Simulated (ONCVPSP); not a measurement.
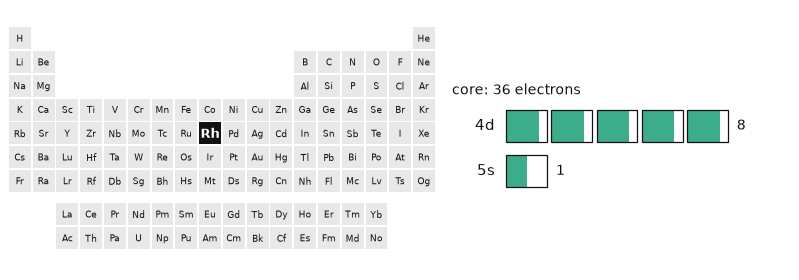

*Left, the place of rhodium in the periodic table; right, the valence shells of the reference configuration: a box for each of the 2l + 1 orbitals, shaded by the share of the shell that is filled, with the electron count at the right.*

## Run report: Rh, pseudopotential generation

System: rhodium (Rh, Z = 45), core [Kr], reference valence 4d8 5s1, valence charge 9.
Method: ONCV potential, LDA (Perdew-Wang 92), fully relativistic, made with ONCVPSP 4.0.1.

**What the run reported**

| quantity | value |
| --- | --- |
| outcome | ended with an error |
| hardware | 1 CPU thread, shared host |

**What went wrong**

The generator stopped with the message “ERROR pspot: first pseudo wave function has node, program will stop”. In words: the optimised pseudo-wave of the first projector has a node, so the radial equation cannot be inverted for a potential. It was at work on the s channel when it stopped.

**Input file**
```
# ATOM AND REFERENCE CONFIGURATION
# atsym  z   nc   nv     iexc    psfile
  Rh 45.00    8    2  -001012      upf
#
#   n    l    f
    1    0    2.00
    2    0    2.00
    2    1    6.00
    3    0    2.00
    3    1    6.00
    3    2   10.00
    4    0    2.00
    4    1    6.00
    4    2    8.00
    5    0    1.00
#
# PSEUDOPOTENTIAL AND OPTIMIZATION
# lmax
    2
#
#   l,   rc,      ep,       ncon, nbas, qcut
    0    2.10    0.00    4    8    4.00
    1    1.60    0.08    5    8    4.10
    2    1.60    0.00    4    8    8.30
#
# LOCAL POTENTIAL
# lloc, lpopt,  rc(5),   dvloc0
    2    5    1.60    0.00
#
# VANDERBILT-KLEINMAN-BYLANDER PROJECTORs
# l, nproj, debl
    0    2    2.50
    1    3    2.30
    2    0    2.20
#
# MODEL CORE CHARGE
# icmod, fcfact, rcfact
    3    2.00    1.65
#
# LOG DERIVATIVE ANALYSIS
# epsh1, epsh2, depsh
   -2.00    5.00    0.02
#
# OUTPUT GRID
# rlmax, drl
    6.00    0.01
#
# TEST CONFIGURATIONS
# ncnf
    4
# nvcnf
#   n    l    f
    2
    4    2    8.00
    5    0    0.00
#
    2
    4    2    7.00
    5    0    0.00
#
    2
    4    2    6.00
    5    0    0.00
#
    2
    4    2    7.00
    5    0    1.00
#
```

Launched with:
```bash
oncvpspr.x < Rh.dat > Rh.out
```

**The program's output (extracts)**
```
ONCVPSP  (Optimized Norm-Conservinng Vanderbilt PSeudopotential)
relativistic version 4.0.1

#   n    l    f        energy (Ha)
    1    0    2.00    -8.4510762D+02
    2    0    2.00    -1.2252292D+02
    2    1    6.00    -1.0820709D+02    -1.1351330D+02
    3    0    2.00    -2.1876616D+01
    3    1    6.00    -1.7433731D+01    -1.8346962D+01
    3    2   10.00    -1.0979477D+01    -1.1159777D+01
    4    0    2.00    -3.0321114D+00
    4    1    6.00    -1.8106770D+00    -1.9561818D+00
    4    2    8.00    -2.2017619D-01    -2.3469327D-01
    5    0    1.00    -1.6853450D-01

Reference configufation results
  iterations    28
  all-electron total energy (Ha)   -4.78041034D+03

Begin loop to  construct optimized pseudo wave functions
and semi-local pseudopoentials for all angular momenta

   Wellstate for l =  0  n =  7 kap= -1
     eigenvalue =   2.3315
     asymptotic potential =   2.8315
     half-point radius =  4.1046

Calculating optimized projector #   1

 for l=   0

    Fraction of norm inside rc  0.157059
    Optimizing pswf for qcut=   4.01 a_B^-1,  ecut=   8.04 Ha
    Residual kinetic energy error=  1.26D-04 Ha
 ERROR pspot:  first pseudo wave function has node,          program will stop
 ERROR pspot: try changing psp parameters for this l
```

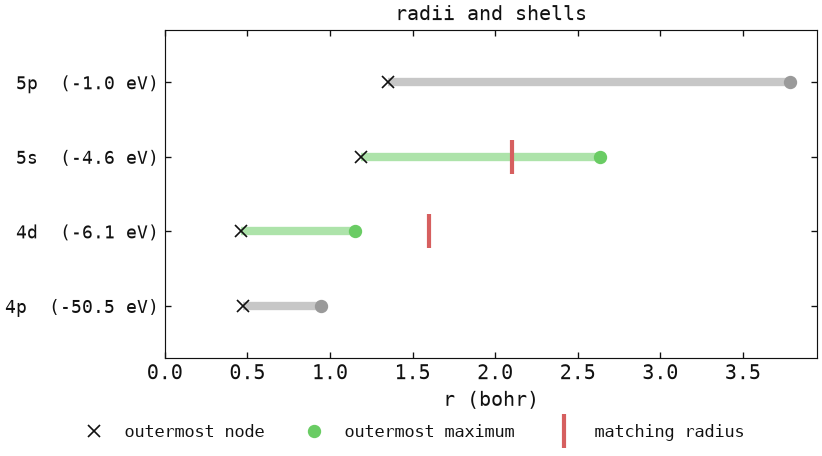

*Outer shells of the all-electron reference atom: each bar runs from the outermost node (or the nucleus) to the outermost maximum of u(r); the tick is the radius chosen for the pseudo-wave. Shells without a tick have no pseudo-wave of their own. Levels, nodes and maxima are from ld1.x, scalar-relativistic.*

- Radii against the shells: 4d: 1.60 bohr, outside the maximum; 5s: 2.10 bohr, between node and maximum.

Time and hardware: the ONCVPSP run behind this lasted 0.37 s of wall time on one thread (processor not recorded).
